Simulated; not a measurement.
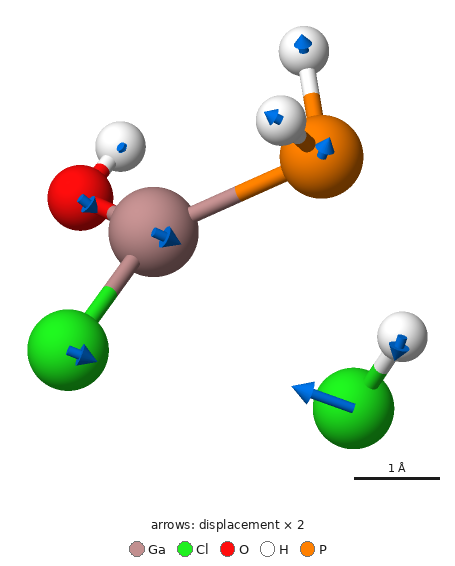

This is a relaxation of GaPH₄OCl₂. The starting structure is drawn; blue arrows show the displacements, magnified 2 times. The two geometries are superimposed by the best rigid fit.

The picture is a ball-and-stick view, seen at a tilt.

The run was meant to prepare an end point of a later path (reaction) calculation, from a guessed geometry; whether the relaxed structure still is that end point isn't judged here.

Computed with RKS PBE0/def2-SVP.

Input
```yaml
crystal:
  periodic: [false, false, false]
  atoms:
    - { symbol: Ga, position_ang: [0.222274, -0.676984, -0.401182] }
    - { symbol: Cl, position_ang: [-0.131955, 0.229104, 2.895179] }
    - { symbol: Cl, position_ang: [1.842084, 0.620762, -0.923294] }
    - { symbol: O, position_ang: [-1.361136, -0.143161, -1.006845] }
    - { symbol: H, position_ang: [-2.089408, -0.716023, -0.743177] }
    - { symbol: P, position_ang: [0.644118, -2.605026, 0.771185] }
    - { symbol: H, position_ang: [-0.41689, -3.342545, 0.165266] }
    - { symbol: H, position_ang: [1.646869, -3.081086, -0.12034] }
    - { symbol: H, position_ang: [0.379244, -1.001841, 2.826909] }
basis:
  gaussian: { orbitals: def2-SVP }
hamiltonian:
  xc: pbe0
relax:
  f_tol: 0.03
  max_steps: 50
```

Run as
```bash
dft run input.yaml --threads 4 --pin off --max-ram 5120MiB --backend cpu --events-out ev --progress --plain --runs-dir out
```

Atoms of which element are displaced furthest, and by how much?

Chlorine: up to 0.40 Å, against 0.19 Å for gallium.

Describe the change and its energy.

Cl2 moves most after the best rigid fit: 0.40 Å. By element the largest moves are Cl 0.40 Å, Ga 0.19 Å, H 0.16 Å, O 0.15 Å, P 0.15 Å. Among the contacts that change: Ga1–Cl2 3.437 → 2.900 Å, Cl2–H9 1.335 → 1.294 Å, Ga1–P6 2.296 → 2.323 Å, Ga1–Cl3 2.140 → 2.152 Å. The energy falls by 1.60 kcal/mol in 7 accepted moves (9 points after the start). The largest force component goes from 1 to 0.0079 eV/Å. The line search rejected the trial steps at points 3, 7 of the run, counted from 0.

Limits of the set-up: the start holds two separate molecules, 2.6 Å apart at their closest, whose relative position is a soft coordinate and is computed without a dispersion correction.

Timing: the PBE0/def2-SVP relaxation behind this (9 atoms in its input) took 23 s of wall time on 4 threads of Intel Xeon Platinum 8488C (Sapphire Rapids), with a peak memory of 0.36 GiB. The host was shared with other jobs. The program was a development build.
